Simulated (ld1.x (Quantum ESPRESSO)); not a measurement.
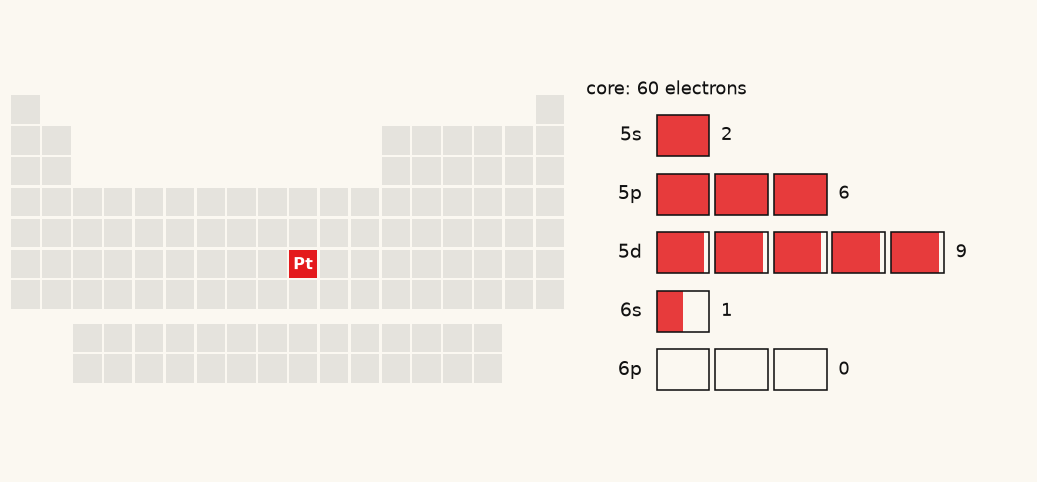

*Left, the place of platinum in the periodic table; right, the valence shells of the reference configuration: a box for each of the 2l + 1 orbitals, shaded by the share of the shell that is filled, with the electron count at the right.*

Pt: pseudopotential generation (part 1 of 2)

Platinum (Pt, Z = 78), core [Kr] 4d10 4f14, reference valence 5s2 5p6 5d9 6s1 6p0, valence charge 18. Computed at this level: ultrasoft potential, LDA (PZ), fully relativistic, made with ld1.x (Quantum ESPRESSO) 7.5.

**Input file**
```
 &input
   title='Pt', zed=78., rel=2, dft='PZ', iswitch=3,
   config='[Xe] 4f14 5d9 6s1 6p0', rel_dist='average',
   nld=5, rlderiv=2.00, eminld=-10.0, emaxld=5.0, deld=0.04
 /
 &inputp
   pseudotype=3, tm=.true., lloc=-1, rcloc=1.45,
   nlcc=.true., new_core_ps=.true., rcore=0.65,
   file_pseudopw='Pt.UPF', file_wfcaegen='ae.wfc', file_wfcncgen='nc.wfc', file_beta='beta', file_chi='chi', file_wfcusgen='us.wfc'
 /
6
5S  1  0   2.00   0.00  1.20  1.45  0.0
6S  2  0   1.00   0.00  1.20  1.45  0.0
5P  2  1   6.00   0.00  1.45  1.85  0.0
6P  3  1   0.00   0.00  1.45  1.85  0.0
5D  3  2   9.00   0.00  1.05  1.40  0.0
5D  3  2   0.00   3.60  1.05  1.40  0.0
 &test
   configts(1)='5s2 5p6 5d9 6s1 6p0'
 /
```

**Input of the test run**
```
 &input
   title='Pt', zed=78., rel=2, dft='PZ', iswitch=2,
   config='[Xe] 4f14 5d9 6s1 6p0', rel_dist='average'
 /
 &test
   file_pseudo='Pt.UPF', nconf=8,
   configts(1)='5s2 5p6 5d9 6s1 6p0',
   configts(2)='5s2 5p6 5d9 6s0 6p0',
   configts(3)='5s2 5p6 5d8 6s0 6p0',
   configts(4)='5s2 5p6 5d7 6s0 6p0',
   configts(5)='5s2 5p6 5d9 6s0.5 6p0',
   configts(6)='5s1 5p6 5d9 6s1 6p0',
   configts(7)='5s2 5p6 5d9 6s0 6p1',
   configts(8)='5s2 5p6 5d9.5 6s0.5 6p0'
 /
```

Hardware: 1 CPU thread, shared host.

Run as:
```bash
ld1.x < Pt.in > Pt.out
```

**Output**
```
     Program LD1 v.7.5
 state nlj           5           2   1.5000000000000000       not converged
 state nlj           5           2   2.5000000000000000       not converged
 state nlj           5           1  0.50000000000000000       not converged
 state nlj           5           1   1.5000000000000000       not converged
 state nlj           4           3   2.5000000000000000       not converged
 state nlj           4           3   3.5000000000000000       not converged
 state nlj           5           2   1.5000000000000000       not converged
 state nlj           5           2   2.5000000000000000       not converged
 state nlj           6           0  0.50000000000000000       not converged
 state nlj           6           1  0.50000000000000000       not converged
 state nlj           6           1   1.5000000000000000       not converged
 classical turning point too close to mesh           6           1           1
 classical turning point too close to mesh           6           1          -2
     --------------------------- All-electron run ----------------------------

     Pt
     dirac relativistic calculation

     atomic number is 78.00
     dft =PZ   lsd =0 sic =0 latt =0  beta=0.20 tr2=1.0E-14
     Exchange-correlation= PZ
                           (   1   1   0   0   0   0   0)
     mesh =1277 r(mesh) =  98.81913 a.u. xmin = -7.00 dx = 0.01250
     1 Ry =  13.60569312 eV, c = 137.03599908

     n l j   nl                  e(Ry)          e(Ha)          e(eV)
     Spin orbit split results
     1 0 0.5 1S 1( 2.00)     -5751.3648     -2875.6824    -78251.3040
     2 0 0.5 2S 1( 2.00)     -1009.6801      -504.8401    -13737.3979
     2 1 0.5 2P 1( 2.00)      -967.9098      -483.9549    -13169.0834
     2 1 1.5 2P 1( 4.00)      -840.9503      -420.4751    -11441.7116
     3 0 0.5 3S 1( 2.00)      -237.1183      -118.5591     -3226.1584
     3 1 0.5 3P 1( 2.00)      -218.3498      -109.1749     -2970.8009
     3 1 1.5 3P 1( 4.00)      -190.4475       -95.2237     -2591.1697
     4 0 0.5 4S 1( 2.00)       -50.9031       -25.4516      -692.5723
     4 1 0.5 4P 1( 2.00)       -42.9464       -21.4732      -584.3155
     4 1 1.5 4P 1( 4.00)       -36.2828       -18.1414      -493.6523
     3 2 1.5 3D 1( 4.00)      -159.1255       -79.5627     -2165.0125
     3 2 2.5 3D 1( 6.00)      -153.1075       -76.5538     -2083.1338
     5 0 0.5 5S 1( 2.00)        -7.4939        -3.7469      -101.9595
     5 1 0.5 5P 1( 2.00)        -4.9464        -2.4732       -67.2991
     5 1 1.5 5P 1( 4.00)        -3.8360        -1.9180       -52.1920
     4 2 1.5 4D 1( 4.00)       -23.2355       -11.6177      -316.1347
     4 2 2.5 4D 1( 6.00)       -21.9964       -10.9982      -299.2764
     4 3 2.5 4F 1( 6.00)        -5.3098        -2.6549       -72.2435
     4 3 3.5 4F 1( 8.00)        -5.0556        -2.5278       -68.7854
     5 2 1.5 5D 1( 3.60)        -0.5306        -0.2653        -7.2191
     5 2 2.5 5D 1( 5.40)        -0.4322        -0.2161        -5.8806
     6 0 0.5 6S 1( 1.00)        -0.4398        -0.2199        -5.9836
     6 1 0.5 6P 1( 0.00)        -0.1019        -0.0510        -1.3865
     6 1 1.5 6P 1( 0.00)        -0.0615        -0.0308        -0.8372
     Averaged results
     1 0     1S 1( 2.00)     -5751.3648     -2875.6824    -78251.3040
     2 0     2S 1( 2.00)     -1009.6801      -504.8401    -13737.3979
     2 1     2P 1( 6.00)      -883.2701      -441.6351    -12017.5022
     3 0     3S 1( 2.00)      -237.1183      -118.5591     -3226.1584
     3 1     3P 1( 6.00)      -199.7483       -99.8741     -2717.7134
     4 0     4S 1( 2.00)       -50.9031       -25.4516      -692.5723
     4 1     4P 1( 6.00)       -38.5040       -19.2520      -523.8734
     3 2     3D 1(10.00)      -155.5147       -77.7574     -2115.8853
     5 0     5S 1( 2.00)        -7.4939        -3.7469      -101.9595
     5 1     5P 1( 6.00)        -4.2062        -2.1031       -57.2277
     4 2     4D 1(10.00)       -22.4920       -11.2460      -306.0198
     4 3     4F 1(14.00)        -5.1646        -2.5823       -70.2675
     5 2     5D 1( 9.00)        -0.4716        -0.2358        -6.4160
     6 0     6S 1( 1.00)        -0.4398        -0.2199        -5.9836
     6 1     6P 1( 0.00)        -0.0750        -0.0375        -1.0203

     final scf error:  8.3E-15 reached in  38 iterations

     Etot =  -36872.877801 Ry,  -18436.438900 Ha, -501681.059916 eV

     Ekin =   42192.241013 Ry,   21096.120506 Ha,  574054.683393 eV
     Encl =  -92747.068920 Ry,  -46373.534460 Ha,-1261888.157782 eV
     Eh   =   14375.540045 Ry,    7187.770022 Ha,  195589.186325 eV
     Exc  =    -693.589938 Ry,    -346.794969 Ha,   -9436.771852 eV

     normalization and overlap integrals

     s(1S/1S) =  1.000000  <r> =   0.0172  <r2> =    0.0004  r(max) =   0.0106
     s(2S/2S) =  1.000000  <r> =   0.0717  <r2> =    0.0061  r(max) =   0.0612
     s(2P/2P) =  1.000000  <r> =   0.0591  <r2> =    0.0044  r(max) =   0.0459
     s(2P/2P) =  1.000000  <r> =   0.0675  <r2> =    0.0055  r(max) =   0.0526
     s(3S/3S) =  1.000000  <r> =   0.1867  <r2> =    0.0400  r(max) =   0.1726
     s(3P/3P) =  1.000000  <r> =   0.1769  <r2> =    0.0365  r(max) =   0.1622
     s(3P/3P) =  1.000000  <r> =   0.1924  <r2> =    0.0430  r(max) =   0.1770
     s(4S/4S) =  1.000000  <r> =   0.4152  <r2> =    0.1948  r(max) =   0.3890
     s(4P/4P) =  1.000000  <r> =   0.4180  <r2> =    0.1991  r(max) =   0.3890
     s(4P/4P) =  1.000000  <r> =   0.4522  <r2> =    0.2326  r(max) =   0.4193
     s(3D/3D) =  1.000000  <r> =   0.1677  <r2> =    0.0330  r(max) =   0.1378
     s(3D/3D) =  1.000000  <r> =   0.1724  <r2> =    0.0348  r(max) =   0.1413
     s(5S/5S) =  1.000000  <r> =   0.9522  <r2> =    1.0185  r(max) =   0.8657
     s(5P/5P) =  1.000000  <r> =   1.0334  <r2> =    1.2091  r(max) =   0.9215
     s(5P/5P) =  1.000000  <r> =   1.1351  <r2> =    1.4613  r(max) =   1.0058
     s(4D/4D) =  1.000000  <r> =   0.4619  <r2> =    0.2470  r(max) =   0.4141
     s(4D/4D) =  1.000000  <r> =   0.4732  <r2> =    0.2591  r(max) =   0.4246
     s(4F/4F) =  1.000000  <r> =   0.5126  <r2> =    0.3202  r(max) =   0.3842
     s(4F/4F) =  1.000000  <r> =   0.5199  <r2> =    0.3296  r(max) =   0.3890
     s(5D/5D) =  1.000000  <r> =   1.6495  <r2> =    3.2975  r(max) =   1.2439
     s(5D/5D) =  1.000000  <r> =   1.7403  <r2> =    3.7012  r(max) =   1.2915
     s(6S/6S) =  1.000000  <r> =   2.9042  <r2> =    9.7043  r(max) =   2.3828
     s(6P/6P) =  1.000000  <r> =   4.2509  <r2> =   21.6208  r(max) =   3.2165
     s(6P/6P) =  1.000000  <r> =   4.9860  <r2> =   30.0217  r(max) =   3.6906

     ------------------------ End of All-electron run ------------------------

     --------------------- Generating US pseudopotential ---------------------

      Generating local potential from pseudized AE potential:
      Matching radius rcloc =   1.4500

      Local pseudo, rcloc= 1.445 Estimated cut-off energy=    12.18 Ry

      Computing core charge for nlcc:

       r > 0.66 : true rho core
      Core charge pseudized with two Bessel functions
      Integrated core pseudo-charge :  39.52

     Fully relativistic calculation: |psi|^2

     Wfc 5S LC norm =  0.99944432 SC norm =  0.00055557 missing  0.00000011

     Wfc 6S LC norm =  0.99994273 SC norm =  0.00005359 missing  0.00000367

     Wfc 5P LC norm =  0.99952811 SC norm =  0.00047175 missing  0.00000014

     Wfc 5P LC norm =  0.99960293 SC norm =  0.00039621 missing  0.00000086

     Wfc 6P LC norm =  0.99997543 SC norm =  0.00002352 missing  0.00000105

     Wfc 6P LC norm =  0.99998267 SC norm =  0.00001404 missing  0.00000329

     Wfc 5D LC norm =  0.99980162 SC norm =  0.00019833 missing  0.00000004

     Wfc 5D LC norm =  0.99981967 SC norm =  0.00017291 missing  0.00000741

      Wfc   5S  rcut= 1.213  Using Troullier-Martins method
      Wfc-us  5S rcutus= 1.445  Estimated cut-off energy=    26.21 Ry

      Wfc   6S  rcut= 1.213  Using Troullier-Martins method
      Wfc-us  6S rcutus= 1.445  Estimated cut-off energy=    51.72 Ry

      Wfc   5P  rcut= 1.445  Using Troullier-Martins method
      Wfc-us  5P rcutus= 1.856  Estimated cut-off energy=    25.57 Ry

      Wfc   5P  rcut= 1.445  Using Troullier-Martins method
      Wfc-us  5P rcutus= 1.856  Estimated cut-off energy=    25.07 Ry

      Wfc   6P  rcut= 1.445  Using Troullier-Martins method
      Wfc-us  6P rcutus= 1.856  Estimated cut-off energy=    47.65 Ry

      Wfc   6P  rcut= 1.445  Using Troullier-Martins method
      Wfc-us  6P rcutus= 1.856  Estimated cut-off energy=    46.35 Ry

      Wfc   5D  rcut= 1.044  Using Troullier-Martins method
      Wfc-us  5D rcutus= 1.410  Estimated cut-off energy=    56.71 Ry

      Wfc   5D  rcut= 1.044  Using Troullier-Martins method
      Wfc-us  5D rcutus= 1.410  Estimated cut-off energy=    56.44 Ry

      Wfc   5D  rcut= 1.044  Using Troullier-Martins method
      Wfc-us  5D rcutus= 1.410  Estimated cut-off energy=    71.34 Ry

      Wfc   5D  rcut= 1.044  Using Troullier-Martins method
      Wfc-us  5D rcutus= 1.410  Estimated cut-off energy=    69.23 Ry

     ------------------- End of pseudopotential generation -------------------

 state nlj           5           2   1.5000000000000000       not converged
 state nlj           5           2   2.5000000000000000       not converged
 state nlj           5           1  0.50000000000000000       not converged
 state nlj           5           1   1.5000000000000000       not converged
 state nlj           4           3   2.5000000000000000       not converged
 state nlj           4           3   3.5000000000000000       not converged
 state nlj           5           2   1.5000000000000000       not converged
 state nlj           5           2   2.5000000000000000       not converged
 state nlj           6           0  0.50000000000000000       not converged
 state nlj           6           1  0.50000000000000000       not converged
 state nlj           6           1   1.5000000000000000       not converged
 classical turning point too close to mesh           6           1           1
 classical turning point too close to mesh           6           1          -2
     --------------------------- All-electron run ----------------------------

     Pt
     dirac relativistic calculation

     atomic number is 78.00
     dft =PZ   lsd =0 sic =0 latt =0  beta=0.20 tr2=1.0E-14
     Exchange-correlation= PZ
                           (   1   1   0   0   0   0   0)
     mesh =1277 r(mesh) =  98.81913 a.u. xmin = -7.00 dx = 0.01250
     1 Ry =  13.60569312 eV, c = 137.03599908

     n l j   nl                  e(Ry)          e(Ha)          e(eV)
     Spin orbit split results
     1 0 0.5 1S 1( 2.00)     -5751.3648     -2875.6824    -78251.3040
     2 0 0.5 2S 1( 2.00)     -1009.6801      -504.8401    -13737.3979
     2 1 0.5 2P 1( 2.00)      -967.9098      -483.9549    -13169.0834
     2 1 1.5 2P 1( 4.00)      -840.9503      -420.4751    -11441.7116
     3 0 0.5 3S 1( 2.00)      -237.1183      -118.5591     -3226.1584
     3 1 0.5 3P 1( 2.00)      -218.3498      -109.1749     -2970.8009
     3 1 1.5 3P 1( 4.00)      -190.4475       -95.2237     -2591.1697
     4 0 0.5 4S 1( 2.00)       -50.9031       -25.4516      -692.5723
     4 1 0.5 4P 1( 2.00)       -42.9464       -21.4732      -584.3155
     4 1 1.5 4P 1( 4.00)       -36.2828       -18.1414      -493.6523
     3 2 1.5 3D 1( 4.00)      -159.1255       -79.5627     -2165.0125
     3 2 2.5 3D 1( 6.00)      -153.1075       -76.5538     -2083.1338
     5 0 0.5 5S 1( 2.00)        -7.4939        -3.7469      -101.9595
     5 1 0.5 5P 1( 2.00)        -4.9464        -2.4732       -67.2991
     5 1 1.5 5P 1( 4.00)        -3.8360        -1.9180       -52.1920
     4 2 1.5 4D 1( 4.00)       -23.2355       -11.6177      -316.1347
     4 2 2.5 4D 1( 6.00)       -21.9964       -10.9982      -299.2764
     4 3 2.5 4F 1( 6.00)        -5.3098        -2.6549       -72.2435
     4 3 3.5 4F 1( 8.00)        -5.0556        -2.5278       -68.7854
     5 2 1.5 5D 1( 3.60)        -0.5306        -0.2653        -7.2191
     5 2 2.5 5D 1( 5.40)        -0.4322        -0.2161        -5.8806
     6 0 0.5 6S 1( 1.00)        -0.4398        -0.2199        -5.9836
     6 1 0.5 6P 1( 0.00)        -0.1019        -0.0510        -1.3865
     6 1 1.5 6P 1( 0.00)        -0.0615        -0.0308        -0.8372
     Averaged results
     1 0     1S 1( 2.00)     -5751.3648     -2875.6824    -78251.3040
     2 0     2S 1( 2.00)     -1009.6801      -504.8401    -13737.3979
     2 1     2P 1( 6.00)      -883.2701      -441.6351    -12017.5022
     3 0     3S 1( 2.00)      -237.1183      -118.5591     -3226.1584
     3 1     3P 1( 6.00)      -199.7483       -99.8741     -2717.7134
     4 0     4S 1( 2.00)       -50.9031       -25.4516      -692.5723
     4 1     4P 1( 6.00)       -38.5040       -19.2520      -523.8734
     3 2     3D 1(10.00)      -155.5147       -77.7574     -2115.8853
     5 0     5S 1( 2.00)        -7.4939        -3.7469      -101.9595
     5 1     5P 1( 6.00)        -4.2062        -2.1031       -57.2277
     4 2     4D 1(10.00)       -22.4920       -11.2460      -306.0198
     4 3     4F 1(14.00)        -5.1646        -2.5823       -70.2675
     5 2     5D 1( 9.00)        -0.4716        -0.2358        -6.4160
     6 0     6S 1( 1.00)        -0.4398        -0.2199        -5.9836
     6 1     6P 1( 0.00)        -0.0750        -0.0375        -1.0203

     final scf error:  8.3E-15 reached in  38 iterations

     Etot =  -36872.877801 Ry,  -18436.438900 Ha, -501681.059916 eV

     Ekin =   42192.241013 Ry,   21096.120506 Ha,  574054.683393 eV
     Encl =  -92747.068920 Ry,  -46373.534460 Ha,-1261888.157782 eV
     Eh   =   14375.540045 Ry,    7187.770022 Ha,  195589.186325 eV
     Exc  =    -693.589938 Ry,    -346.794969 Ha,   -9436.771852 eV

     normalization and overlap integrals

     s(1S/1S) =  1.000000  <r> =   0.0172  <r2> =    0.0004  r(max) =   0.0106
     s(2S/2S) =  1.000000  <r> =   0.0717  <r2> =    0.0061  r(max) =   0.0612
     s(2P/2P) =  1.000000  <r> =   0.0591  <r2> =    0.0044  r(max) =   0.0459
     s(2P/2P) =  1.000000  <r> =   0.0675  <r2> =    0.0055  r(max) =   0.0526
     s(3S/3S) =  1.000000  <r> =   0.1867  <r2> =    0.0400  r(max) =   0.1726
     s(3P/3P) =  1.000000  <r> =   0.1769  <r2> =    0.0365  r(max) =   0.1622
     s(3P/3P) =  1.000000  <r> =   0.1924  <r2> =    0.0430  r(max) =   0.1770
     s(4S/4S) =  1.000000  <r> =   0.4152  <r2> =    0.1948  r(max) =   0.3890
     s(4P/4P) =  1.000000  <r> =   0.4180  <r2> =    0.1991  r(max) =   0.3890
     s(4P/4P) =  1.000000  <r> =   0.4522  <r2> =    0.2326  r(max) =   0.4193
     s(3D/3D) =  1.000000  <r> =   0.1677  <r2> =    0.0330  r(max) =   0.1378
     s(3D/3D) =  1.000000  <r> =   0.1724  <r2> =    0.0348  r(max) =   0.1413
     s(5S/5S) =  1.000000  <r> =   0.9522  <r2> =    1.0185  r(max) =   0.8657
     s(5P/5P) =  1.000000  <r> =   1.0334  <r2> =    1.2091  r(max) =   0.9215
     s(5P/5P) =  1.000000  <r> =   1.1351  <r2> =    1.4613  r(max) =   1.0058
     s(4D/4D) =  1.000000  <r> =   0.4619  <r2> =    0.2470  r(max) =   0.4141
     s(4D/4D) =  1.000000  <r> =   0.4732  <r2> =    0.2591  r(max) =   0.4246
     s(4F/4F) =  1.000000  <r> =   0.5126  <r2> =    0.3202  r(max) =   0.3842
     s(4F/4F) =  1.000000  <r> =   0.5199  <r2> =    0.3296  r(max) =   0.3890
     s(5D/5D) =  1.000000  <r> =   1.6495  <r2> =    3.2975  r(max) =   1.2439
     s(5D/5D) =  1.000000  <r> =   1.7403  <r2> =    3.7012  r(max) =   1.2915
     s(6S/6S) =  1.000000  <r> =   2.9042  <r2> =    9.7043  r(max) =   2.3828
     s(6P/6P) =  1.000000  <r> =   4.2509  <r2> =   21.6208  r(max) =   3.2165
     s(6P/6P) =  1.000000  <r> =   4.9860  <r2> =   30.0217  r(max) =   3.6906

     ------------------------ End of All-electron run ------------------------

     Computing logarithmic derivative in   1.98786

       Warning: n=3, l=1 expected 1 nodes, found 2
       Setting wfc to zero for this iteration
       (This warning will only be printed once per wavefunction)

       Zero norm: self consistency problem; state:  8 (l=  1, j=1.5)
     Computing logarithmic derivative in   1.98786
     Computing the partial wave expansion
     R is outside the sphere for l=    0 j= 0.50
     R is outside the sphere for l=    0 j= 0.50
     R is outside the sphere for l=    1 j= 0.50
     R is outside the sphere for l=    1 j= 0.50
     R is outside the sphere for l=    1 j= 1.50
     R is outside the sphere for l=    1 j= 1.50
     R is outside the sphere for l=    2 j= 1.50
     R is outside the sphere for l=    2 j= 1.50
     R is outside the sphere for l=    2 j= 2.50
     R is outside the sphere for l=    2 j= 2.50

     ---------------------- Testing the pseudopotential ----------------------

     Pt
     dirac relativistic calculation

     atomic number is 78.00   valence charge is 18.00
     dft =PZ   lsd =0 sic =0 latt =0  beta=0.20 tr2=1.0E-14
     mesh =1277 r(mesh) =  98.81913 xmin = -7.00 dx = 0.01250

     n l  j  nl             e AE (Ry)       e PS (Ry)    De AE-PS (Ry)
     1 0 0.5 5S   1( 2.00)       -7.49388       -7.58263        0.08874  !
     2 1 0.5 5P   1( 2.00)       -4.94640       -5.03154        0.08514  !
     2 1 1.5 5P   1( 4.00)       -3.83604       -3.91305        0.07701  !
     3 2 1.5 5D   1( 3.60)       -0.53059       -0.59141        0.06082  !
     3 2 2.5 5D   1( 5.40)       -0.43222       -0.49128        0.05906  !
     2 0 0.5 6S   1( 1.00)       -0.43978       -0.32409       -0.11570  !
     3 1 0.5 6P   1( 0.00)       -0.10191       -0.08200       -0.01991  !
     3 1 1.5 6P   1( 0.00)       -0.06153       -0.06153        0.00000

     eps = 3.2E-15  iter = 36

     Etot =  -36872.877801 Ry,  -18436.438900 Ha, -501681.059916 eV
     Etotps =  -440.396334 Ry,    -220.198167 Ha,   -5991.897378 eV

     Ekin =      79.739519 Ry,      39.869760 Ha,    1084.911428 eV
     Encl =    -505.752937 Ry,    -252.876468 Ha,   -6881.119256 eV
     Ehrt =     201.552281 Ry,     100.776141 Ha,    2742.258485 eV
     Ecxc =    -228.539318 Ry,    -114.269659 Ha,   -3109.435826 eV
     (Ecc =    -197.925701 Ry,     -98.962850 Ha,   -2692.916344 eV)
     Epseu=      12.604120 Ry,       6.302060 Ha,     171.487792 eV

     ---------------------- End of pseudopotential test ----------------------
```

(Continued in part 2.) Outcome of the run: generated, but the overlap operator is not positive, so unusable; the Bessel test doesn't meet the 5s level; the pseudo-atom misses its reference levels by up to 1.57 eV (6s); ld1.x warns of wrong node counts.

Timing: the calculation behind this took 2.9 s on one thread (processor not recorded).
